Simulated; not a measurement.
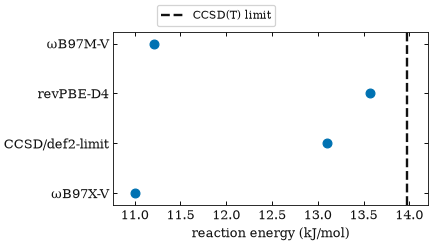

Electronic reaction energy of AsPH₄O (PO[AsH2]) + BHOF₂ (OB(F)F) → BPH₂OF₂ (FB(F)OP) + AsH₃O (O[AsH2]) (SMILES in brackets) at several levels (functionals in def2-TZVPP unless a basis is named), isolated molecules at PBE0-D4 triple-zeta geometries, minima by their frequencies, no zero-point or thermal terms. The line is frozen-core CCSD(T) at the basis limit (MP2 extrapolated from triple and quadruple zeta, plus CCSD(T) less MP2 in a smaller set).

> What do zero-point energy and temperature add?

Zero-point change −1.5 kJ/mol; at 298.15 K and 1 bar the CCSD(T) limit plus thermal terms gives an enthalpy of reaction of 13.4 and a free energy of 12.9 kJ/mol (harmonic PBE0-D4 modes, ideal gas).

> Give the values.

```
          level  kJ/mol  less CCSD(T) limit
        ωB97M-V    11.2                −2.8
      revPBE-D4    13.6                −0.4
CCSD/def2-limit    13.1                −0.9
        ωB97X-V    11.0                −3.0
  CCSD(T) limit    14.0                 0.0
```

Note: no scalar relativity up to krypton; outer-core shells are correlated without core-valence functions, which makes the correlated values less sure; one conformer of each flexible molecule.
